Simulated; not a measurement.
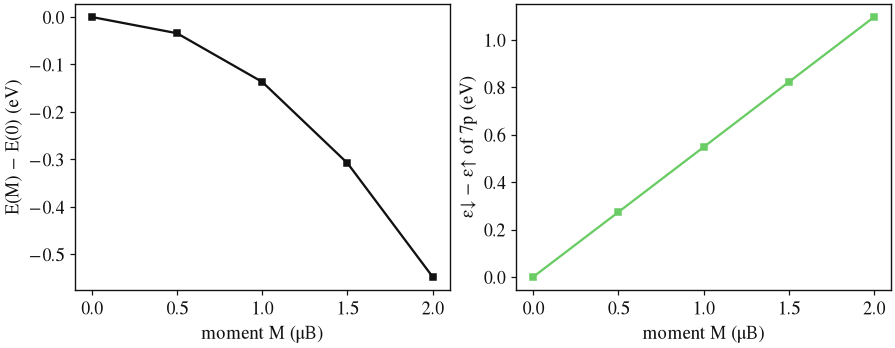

For Lv in [Rn] 5f14 6d10 7s2 7p4, the spin moment of the 7p shell is fixed at a series of values. Method: scalar-relativistic Kohn-Sham, PBE, spin-polarised, spherical densities, point nucleus; computed with the in-house radial solver. The plot shows the energy and the exchange splitting.

> What is the spin-polarisation energy, and which exchange integral follows?

The energy falls with the moment, to −0.548 eV at M = 2 μB, the largest moment run, in line with Hund's first rule (at fractional spins the functional's fractional-spin error adds to the fall). A fit E = −I M²/4 gives an exchange integral I of about 0.55 eV, and the exchange splitting grows nearly in proportion to M, to 1.10 eV (0.55 eV per μB).

Time and hardware: 5 timed runs behind this took 0.47 to 0.48 s of wall time each (median 0.48 s), on one thread (processor not recorded).
